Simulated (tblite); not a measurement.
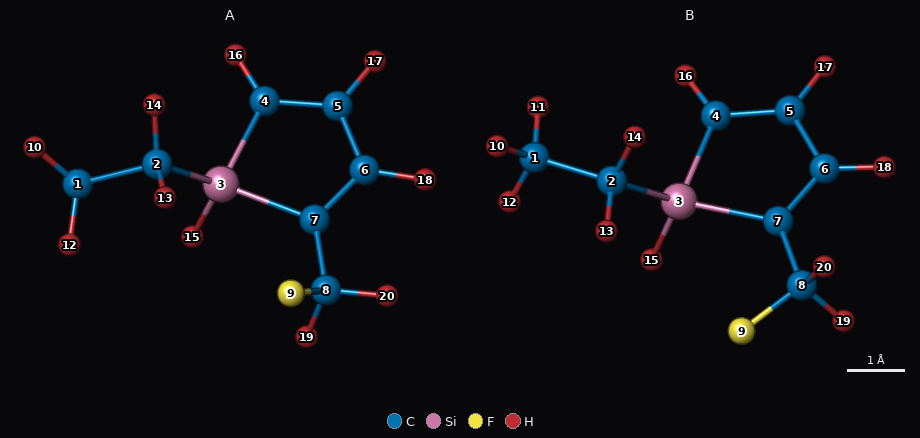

Two geometries of C7H11FSi, drawn at one scale. One is the start of a relaxation, the other its converged end. A ball-and-stick model, seen at a tilt.

All numbers below come from tblite, GFN2-xTB geometry optimisation, gas phase. 

Question: Which one is relaxed?

Answer: Structure B is the relaxed one. The largest move after the best rigid fit is that of H19, 1.43 Å. Largest moves by element: H 1.43 Å, F 1.05 Å, C 0.48 Å, Si 0.31 Å. Some distances before and after: C2–Si3 1.814 → 1.902 Å, Si3–C4 1.842 → 1.888 Å, C5–C6 1.411 → 1.453 Å, Si3–C7 1.857 → 1.897 Å. Among the angles between lasting bonds that change: Si3–C2–H13 116.8° → 109.0°, C1–C2–Si3 106.4° → 112.2°, H10–C1–H12 114.0° → 108.2°. Among other motions, torsion angles change about C7–C8 by about 60°, C2–Si3 by about 40°, C1–C2 by about 30°. After 154 geometry steps the energy has fallen by 0.682 eV. The run took 2.2 s on 1 thread of Arm Neoverse N1, on a shared host.
